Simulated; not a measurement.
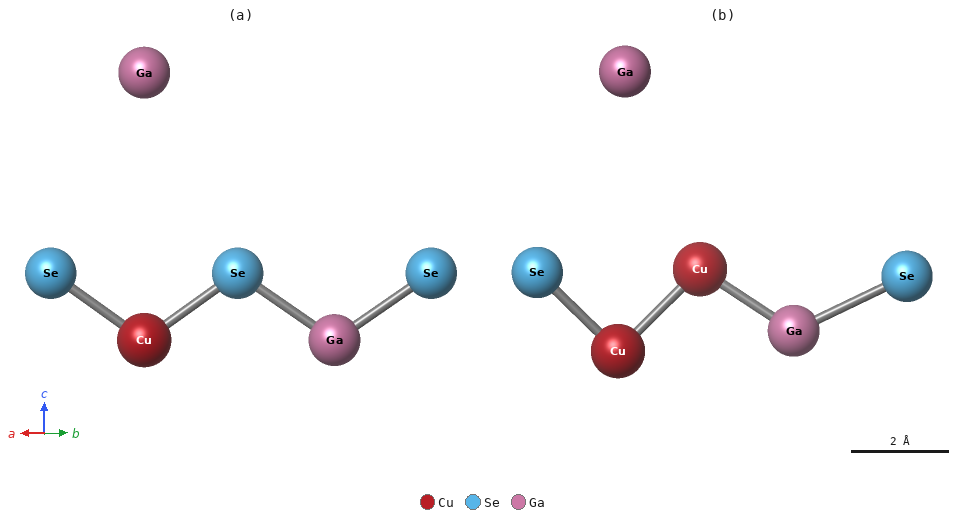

Left: perfect GaCuSe2. Right: the same region with one point defect, after relaxing the atoms in a supercell of 64 sites. Style: ball-and-stick. Shown: the atoms within 4.6 Å of one point, in a slice 3.4 Å thick across the line of sight, along [110].

Theory: DFT, PBEsol, PAW, plane waves. (plane-wave cutoff 420 eV; k-point mesh 1 × 1 × 1; mesh shifted by (0.25, 0.25, 0.25); collinear spin) Fermi-Dirac smearing of 0.01 eV. A uniform background neutralises the charged cell. The axes drawn are those of the host's conventional cell.

**What kind of defect was made?**

A selenium atom is replaced by copper.

The charge state of the cell is −2.

**What does the relaxation do around it?**

In the host the Se atom has 2 Cu at 2.38 Å, 2 Ga at 2.44 Å; the Cu atom ends with 2 Ga at 2.30 to 2.32 Å, 2 Cu at 2.41 to 2.44 Å. Of the host's atoms, a gallium atom moves furthest from its site, by 0.54 Å. The Cu atom itself moves 0.49 Å from where it was put. The cell's net moment is 0.99 μB.

Limits of the set-up: the cell is charged, on a uniform background, and energies carry no finite-size correction.

Time and hardware: the PBEsol relaxation behind this (64 atoms in its input) took 13 s (wall time) on one NVIDIA GB200 GPU, with 8 threads of Arm Neoverse V2. The machine was shared with other jobs. The program was a development build.
